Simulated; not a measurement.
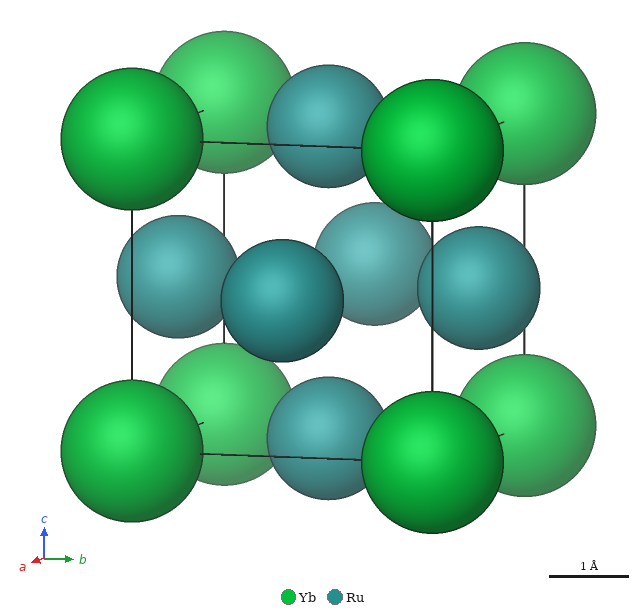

We look at a spheres-only model of the crystal slightly off an axis. The conventional unit cell is drawn as a box.

YbRu₃, Cu₃Au (L1₂) type, space group Pm-3m (No. 221), a = 4.001 Å, b = 4.001 Å, c = 4.001 Å, α = 90.00°, β = 90.00°, γ = 90.00°. It goes back to a structure type filled with these elements by a generator (whether the compound takes this form wasn't checked). The cell was then set to another volume. It was run through an electronic-structure code as a DFT input.

This one geometry was computed with an electronic-structure code (DFT, plane waves, PAW) at five levels of theory: PBE, LDA, PBEsol, r2SCAN and PBE with spin-orbit coupling.

Which level gives the highest pressure at this volume, and what does that say about its equilibrium volume?

Answer. Highest: PBE (0.1 GPa) and PBE with spin-orbit coupling (-0.1 GPa), which points to the largest equilibrium volume. Lowest, with the smallest volume: LDA (-13.2 GPa). Levels within 0.5 GPa of each other can't be told apart.

How does the band gap change with the level of theory?

Answer. All levels give a metal.

Collect the results in a table.

Answer.
| level | cutoff (eV) | k-mesh of the run's cell | gap (eV) | pressure (GPa) |
| --- | --- | --- | --- | --- |
| PBE | 420 | 8×8×8 | metal | 0.1 |
| LDA | 420 | 8×8×8 | metal | -13.2 |
| PBEsol | 420 | 8×8×8 | metal | -8.2 |
| r2SCAN | 500 | 8×8×8 | metal | -4.4 |
| PBE with spin-orbit coupling | 420 | 8×8×8 | metal | -0.1 |

Gaps are taken on the k-mesh, the band path or extra points of each run.

Wall time of the runs with 4 atoms in the input: PBE single point, 3.5 s; PBEsol single point, 4.5 s; LDA single point, 5.5 s; r2SCAN single point, 13 s; PBE single point with spin-orbit coupling, 67 s. They ran on 2 threads of Arm Neoverse V1. The times give a sense of scale, and aren't a controlled comparison. The hosts were shared, so the times are rough. The program was a development build.
